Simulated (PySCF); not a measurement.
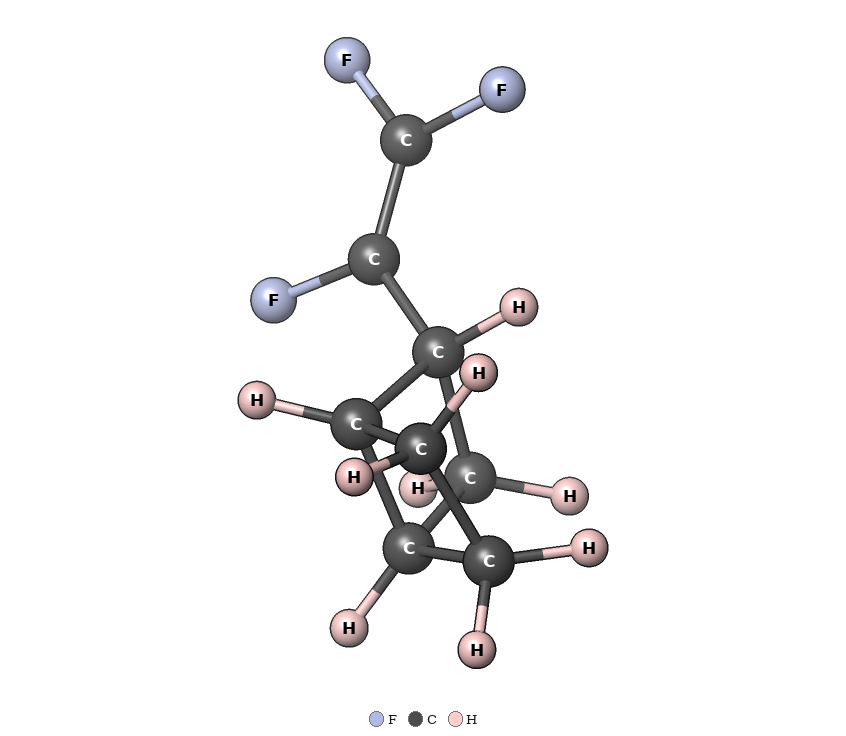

The picture shows a molecular structure as a ball-and-stick model.

The geometry was computed by an optimisation with PBE0-D3(BJ)/def2-SVP. No frequency run is at hand to confirm it as a minimum.

What does the picture show?

It has 20 atoms: 8 carbon, 9 hydrogen and 3 fluorine (C₈H₉F₃). SMILES: `FC(F)=C(F)[C@@H]1C[C@H]2CC[C@H]21`. Independent rings (smallest set): 2 of 4 members. Among its groups: alkene, C–F bond. The point group is C1. Coordination, clear cases only: 2 C trigonal planar.

The parts below concern this one geometry. Atoms keep their numbers from picture to picture.

## Geometry

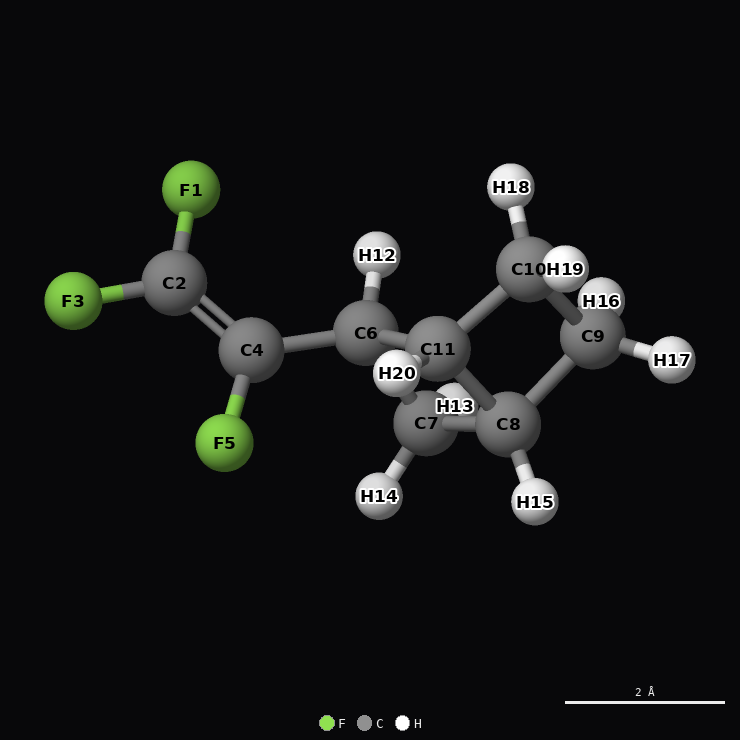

Numbered structure. No frequency run is at hand to confirm it as a minimum.

What are the angles F1–C2–F3, C2–C4–C6, F3–C2–C4, C7–C6–H12, C8–C7–H14, C8–C11–C10, C8–C11–H20, C10–C9–H16, C10–C11–H20, C11–C6–H12, C11–C8–H15, C11–C10–H19?

```csv
angle,degrees
F1–C2–F3,111.9
C2–C4–C6,126.3
F3–C2–C4,124.8
C7–C6–H12,113.6
C8–C7–H14,111.9
C8–C11–C10,90.5
C8–C11–H20,123.3
C10–C9–H16,114.9
C10–C11–H20,119.2
C11–C6–H12,112.2
C11–C8–H15,122.8
C11–C10–H19,112.1
```

## Electronic properties

No frequency run is at hand to confirm it as a minimum. Method: CAM-B3LYP/def2-SVPD, gas phase (PySCF 2.14.0). Excitations: vertical, linear response.

**Estimate the mean static polarisability.**

91.4 bohr³.

**Give the HOMO energy (Kohn–Sham orbital) at this level.**

−8.44 eV.

**What is the brightest of the 10 lowest singlets?**

7.36 eV.

**Give the LUMO energy (Kohn–Sham orbital) at this level.**

1.14 eV.

## Bond orders

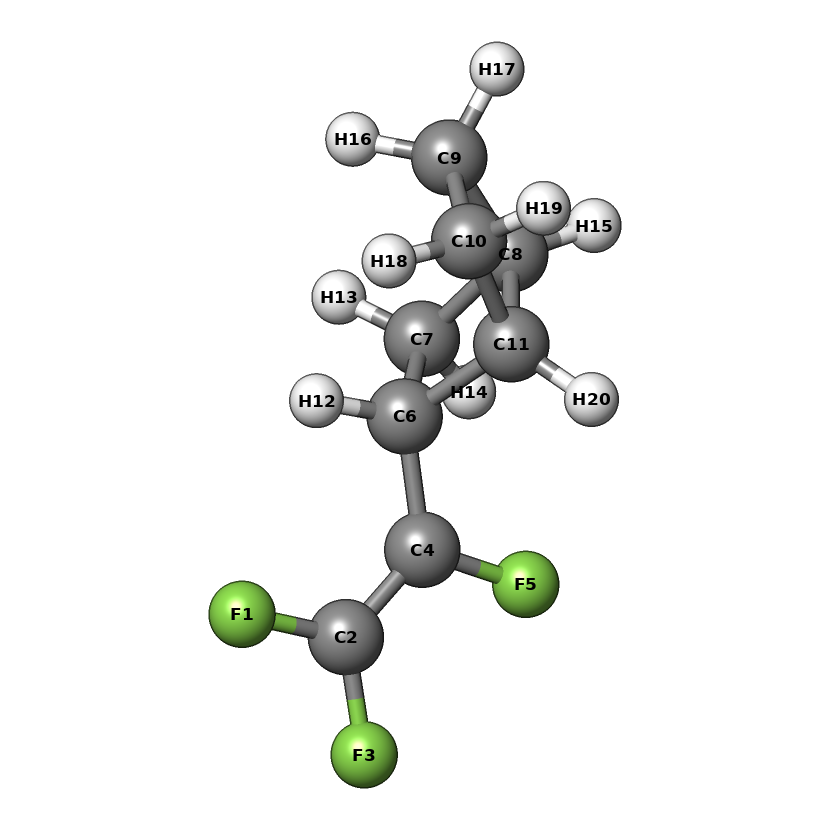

Every bond is drawn as one stick. No frequency run is at hand to confirm it as a minimum. Method: PBE0/pcSseg-1 (PySCF 2.14.0).

**Which bond between heavy atoms has the highest Mayer bond order?**

C2–C4, 1.74, at a length of 1.333 Å.

List the Mayer bond orders of F1–C2, C2–F3, C2–C4, C4–F5, C4–C6, C6–C7, C6–C11, C7–C8, C8–C9, C8–C11, C9–C10, C10–C11 (bonds between heavy atoms, one of each equivalent set).

```
   bond  Mayer order  length (Å)
  F1–C2         1.01       1.315
  C2–F3         1.01       1.309
  C2–C4         1.74       1.333
  C4–F5         0.95       1.340
  C4–C6         0.96       1.476
  C6–C7         0.98       1.555
 C6–C11         0.92       1.559
  C7–C8         1.01       1.532
  C8–C9         1.00       1.548
 C8–C11         0.96       1.557
 C9–C10         1.04       1.548
C10–C11         1.02       1.534
```

## NMR shielding

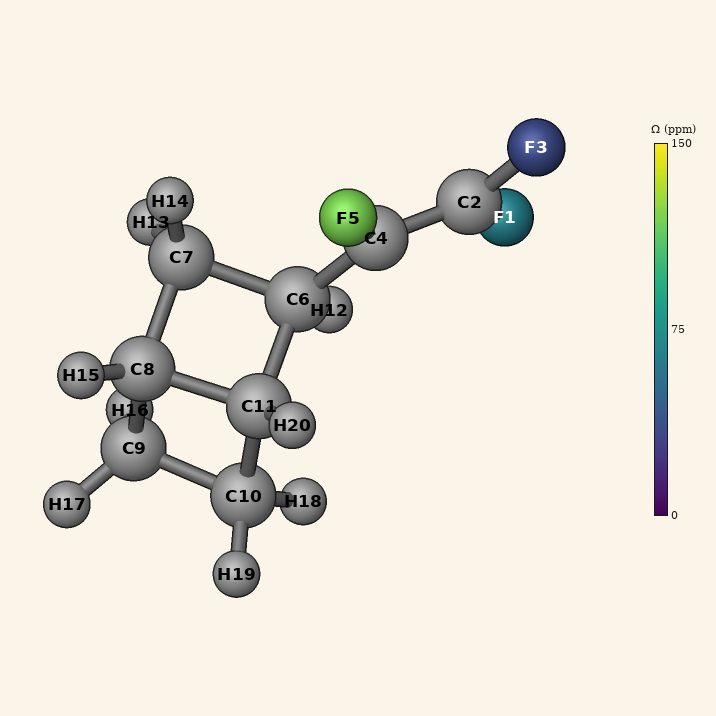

The F atoms are coloured by the span of their shielding tensor. No frequency run is at hand to confirm it as a minimum. Level of theory: GIAO PBE0/pcSseg-1 NMR shielding, non-relativistic, gas phase (PySCF 2.14.0). Principal shieldings σ11 ≤ σ22 ≤ σ33, span Ω = σ33 − σ11, skew κ = 3(σiso − σ22)/Ω.

**Which F atom has the most anisotropic shielding?**

F5, with a span of 120 ppm.

Give the shielding tensors of the F atoms.

```csv
atom,σ11,σ22,σ33,σiso,Ω,κ
F1,270.6,301.8,336.3,302.9,65.7,0.05
F3,267.5,289.6,301.8,286.3,34.3,−0.29
F5,313.4,372.0,433.4,373.0,120.0,0.02
```

Shieldings and span in ppm.

## Ring current

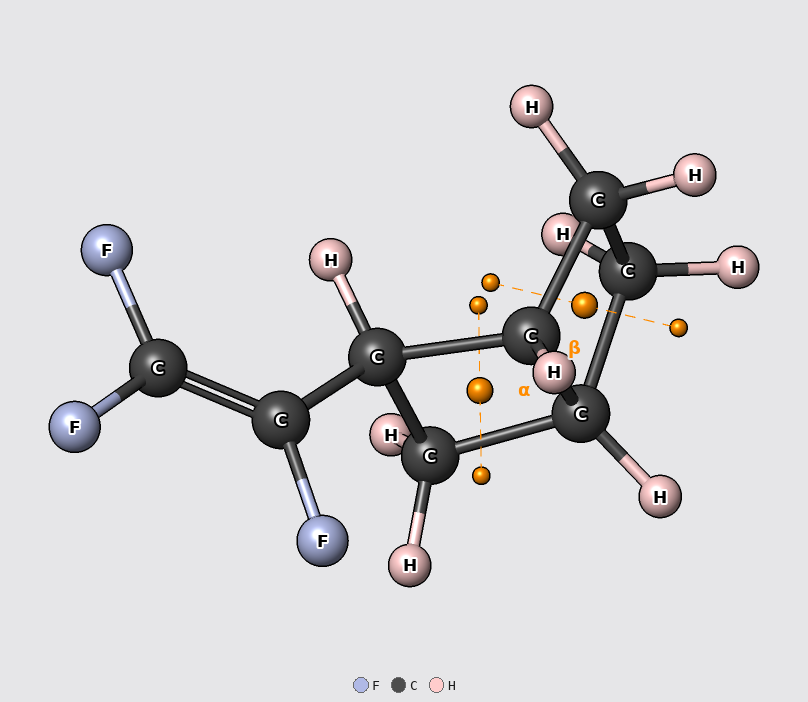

The small points mark where nucleus-independent chemical shifts (NICS) were computed: at the centre of each lettered ring and 1 Å above and below it. No frequency run is at hand to confirm it as a minimum. Method: GIAO mPW1PW91/pcSseg-2 NMR shielding, non-relativistic, gas phase (PySCF 2.14.0).

Give NICS(0), NICS(1) and the out-of-plane component NICS(1)zz for each ring (means of the two sides).

| ring | members | NICS(0) | NICS(1) | NICS(1)zz |
| --- | --- | --- | --- | --- |
| α | C4 | 0.6 | 0.8 | 4.7 |
| β | C4 | 1.9 | 1.3 | 5.4 |

Values in ppm.

Wall times with 20 atoms in the input: PBE0/pcSseg-1 NMR shielding, 38 s; TDDFT CAM-B3LYP/def2-SVPD, 98 s; mPW1PW91/pcSseg-2 NMR shielding, 2.3 min; PBE0-D3(BJ)/def2-SVP geometry optimisation, 4.8 min. They ran on 2 threads of Intel Xeon. Each time covers all that its run computed. The hosts were shared with other jobs.
